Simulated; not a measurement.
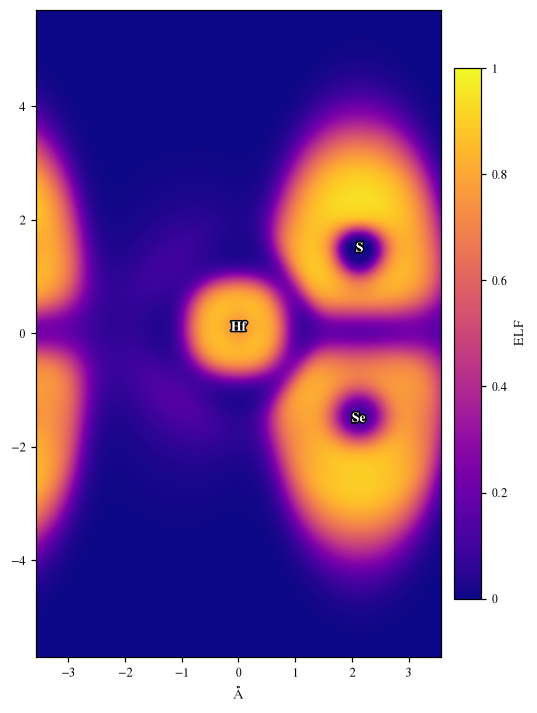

Figure. HfSeS (slab). Electron localisation function on the (110) plane of the calculation cell, a cut from vacuum to vacuum.

Not relaxed (largest force 1.6 eV/Å).

Theory: DFT PBE+D3(BJ), scalar-relativistic, plane waves, PAW.

Core electrons are frozen (PAW), and the valence fields are smoothed inside the atomic spheres.

Describe what can be read from this map.

- The plane passes through Hf, S and Se nuclei.
- Hf–S (2.56 Å): the ELF peaks at about 0.90 in the valence shell of S, 0.8 Å from its nucleus, and is about 0.45 at the midpoint.
- Hf–Se (2.68 Å): the ELF is about 0.55 at the midpoint.
- The features right at Hf lie inside the PAW spheres, where the map follows smoothed inner orbitals and isn't to be read closely.

Timing: the PBE+D3(BJ) single point behind this (3 atoms in its input) took 21 s of wall time on one thread of Arm Neoverse V1, with a peak memory of 0.52 GiB. The host was shared with other jobs. The program was a development build.
